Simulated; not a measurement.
The calculation's input:

```
crystal:
  periodic: [false, false, false]
  atoms:
    - {symbol: C, position_ang: [-0.785351, -2.359960, -0.099935]}
    - {symbol: Mg, position_ang: [-0.829360, -0.431956, -0.920415]}
    - {symbol: N, position_ang: [-2.000766, 0.915487, -1.987177]}
    - {symbol: Sn, position_ang: [-0.143280, 2.236601, -1.733989]}
    - {symbol: H, position_ang: [0.200486, -2.611847, 0.328481]}
    - {symbol: H, position_ang: [-1.015082, -3.131740, -0.856442]}
    - {symbol: H, position_ang: [-1.527836, -2.477373, 0.709855]}
    - {symbol: H, position_ang: [-2.226848, 0.768683, -2.972792]}
    - {symbol: H, position_ang: [-2.829751, 1.349579, -1.576795]}
    - {symbol: H, position_ang: [-0.256709, 1.445538, -0.042761]}
    - {symbol: H, position_ang: [0.640538, 0.581509, -2.115994]}
basis:
  gaussian: {orbitals: def2-TZVPD}
hamiltonian: {xc: {name: PBE0}}
output: {forces: true, orbitals: {seedname: orbitals}}
```

Command:

```sh
dft run input.yaml --threads 2 --pin off --max-ram 4350MiB --events-out events.jsonl --progress --plain --runs-dir runs
```

Geometry: B3LYP-D3(BJ)/def2-SVP; core potentials replace the inner electrons of Sn.

These are results of isolated molecule in a Gaussian basis; Kohn-Sham density functional theory, functional PBE0, not measurements.

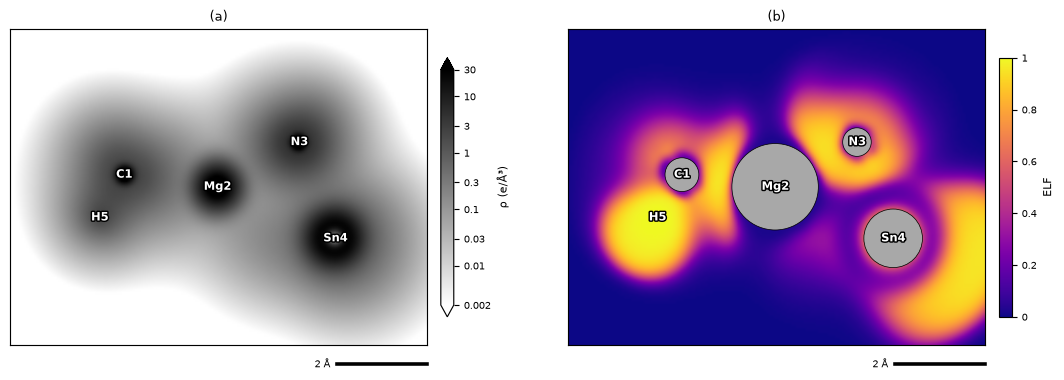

CH$_{7}$MgNSn. (a) electron density; (b) electron localisation function on the plane of atoms Mg2, N3 and Sn4. Grey discs cover the atomic cores in the ELF map.

Q: What does the map show?

A:
- Atoms in the plane: C, Mg, N, Sn and H.
- Mg–N (2.08 Å): the density is about 0.41 e/Å³ at the midpoint; the ELF peaks at about 0.95 in the valence shell of N, 0.7 Å from its nucleus, and falls to about 0.05 next to Mg: a closed-shell, largely ionic contact.
- C–Mg (2.10 Å): ρ at the midpoint is about 0.47 e/Å³; the ELF peaks at about 0.95 in the valence shell of C, 0.8 Å from its nucleus, and is about 0.75 at the midpoint.
- Sn–N (2.29 Å): ρ is about 0.47 e/Å³ halfway; the ELF peaks at about 0.90 in the valence shell of N, 0.7 Å from its nucleus, and drops to about 0.15 between the two atoms.
- C–H (1.10 Å): the density is about 1.9 e/Å³ at the midpoint; the ELF climbs to about 1 towards the hydrogen, as it does in any bond to H (an ordinary covalent bond to hydrogen).

The run behind this (11 atoms in its input) needed 9 s of wall time on 2 threads of Arm Neoverse V1. The host was shared, so the time is rough. The program was a development build.
